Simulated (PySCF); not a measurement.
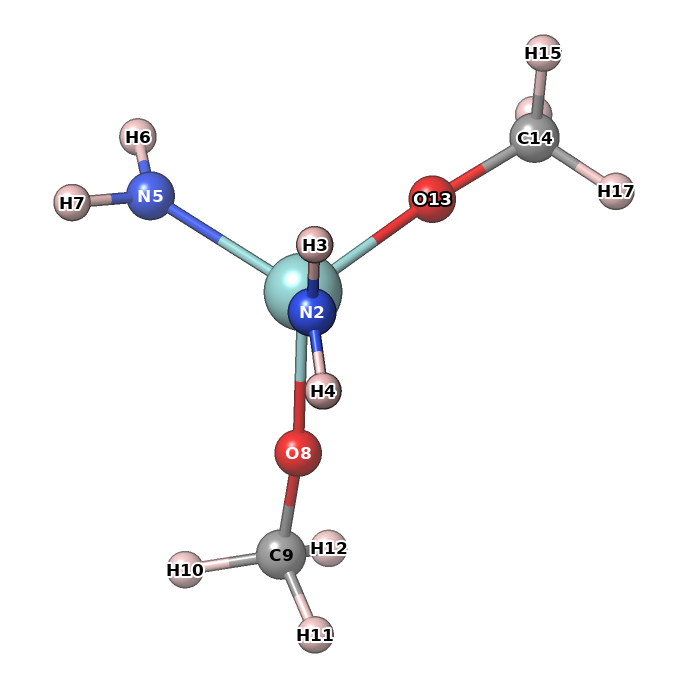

Zr1 lies behind N2. The molecule seen nearly along the N2–Zr1 bond, N2 in front. Depth is shown by fading: the farther an atom, the more it takes the colour of the background. Charge 0, singlet. The geometry was computed by an optimisation with PBE0-D3(BJ)/def2-SVP. No frequency run is at hand to confirm it as a minimum.

Q: What is the torsion angle H3–N2–Zr1–O8? The sign is positive where the front bond must turn clockwise to cover the back bond.

A: −179°, antiperiplanar (anti).

Timing: the PBE0-D3(BJ)/def2-SVP geometry optimisation behind this (17 atoms in its input) took 21 min of wall time on one thread of AMD EPYC, with a peak memory of 0.68 GiB. The host was shared with other jobs, which can slow a run.
